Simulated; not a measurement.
System: InAs (slab).

```cif
data_structure
_symmetry_space_group_name_H-M 'P 1'
_symmetry_Int_Tables_number 1
_cell_length_a 4.3354
_cell_length_b 4.3354
_cell_length_c 18.8391
_cell_angle_alpha 90.000
_cell_angle_beta 90.000
_cell_angle_gamma 120.000
_cell_volume 306.65
loop_
_atom_site_label
_atom_site_type_symbol
_atom_site_fract_x
_atom_site_fract_y
_atom_site_fract_z
_atom_site_occupancy
In1 In 0.33333 0.66667 0.27440 1
As1 As 0.66667 0.33333 0.23887 1
In2 In 0.33333 0.66667 0.52015 1
As2 As 0.66667 0.33333 0.48461 1
```

A point of a scan over the structure, not its minimum; PAW files of the earlier set (soft_1).

Level of theory: DFT PBE+D3(BJ), scalar-relativistic, plane waves, PAW.

What can the converged valence pseudo-density and electron localisation function tell about the bonding?

In–As (2.59 Å): ρ at the midpoint is about 0.43 e/Å³; the ELF is about 0.55 at the midpoint.

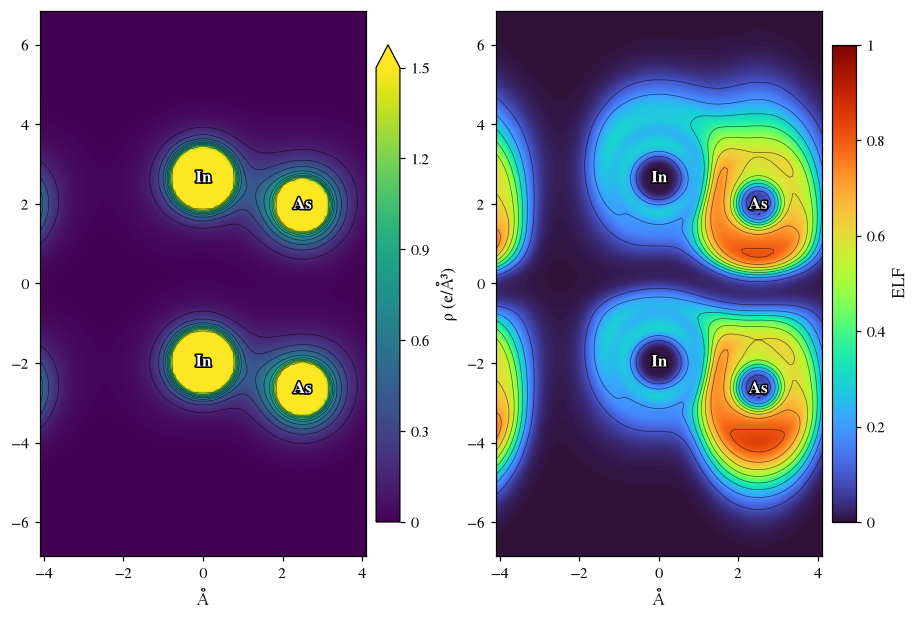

Computed valence pseudo-density and electron localisation function on the (110) plane of the calculation cell, a cut from vacuum to vacuum, in this order. 

The density is the valence pseudo-density of a PAW calculation; it isn't the true density close to the nuclei.

Time and hardware: the PBE+D3(BJ) single point behind this (4 atoms in its input) took 7.8 s of wall time on one thread of Intel Xeon Platinum 8488C (Sapphire Rapids), with a peak memory of 0.52 GiB. Command: `dft run input.yaml --threads 1 --pin off --max-ram 3072MiB --backend cpu --events-out ev --progress --plain --runs-dir out`. The host was shared, and the program was a development build.
